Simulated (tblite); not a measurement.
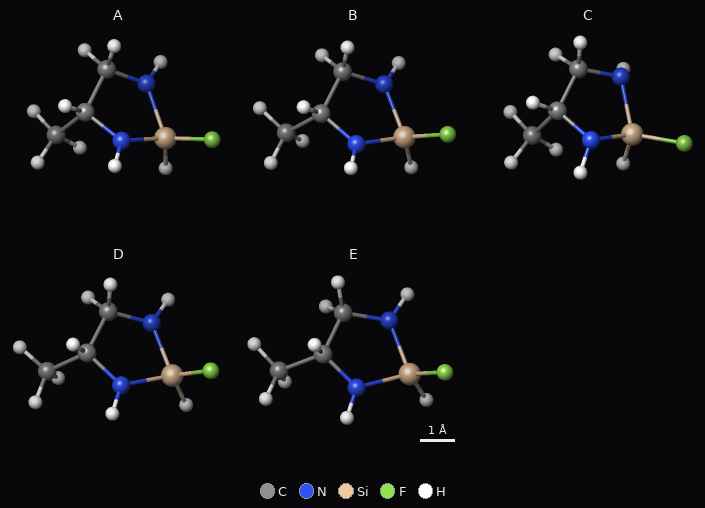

5 geometries from one relaxation of C3H9FN2Si (charge +1, multiplicity 2), in shuffled order. A ball-and-stick model, seen at a tilt.

All numbers below come from GFN2-xTB geometry optimisation, gas phase (tblite). 

> Put them in the order of the run, from the start to the converged end.

C, A, B, D, E. They are steps 0, 11, 33, 64, 109, at +35.0 kcal/mol, +5.21 kcal/mol, +1.41 kcal/mol, +0.39 kcal/mol relative to the last. The atom that moves furthest after the best rigid fit is an H atom (1.15 Å). Largest moves by element: H 1.15 Å, N 0.75 Å, F 0.72 Å, C 0.61 Å, Si 0.37 Å. Some distances before and after: F–Si 1.663 → 1.588 Å, C–C 1.475 → 1.530 Å, N–Si 1.790 → 1.740 Å, C–C 1.491 → 1.536 Å. Among the angles between lasting bonds that change: C–N–Si 98.1° → 118.3°, C–N–Si 103.7° → 117.5°, Si–N–H 113.8° → 126.1°. Over 109 geometry steps the energy falls by 35.0 kcal/mol. Cost: 0.73 s on 1 thread of Arm Neoverse V1 (shared host).
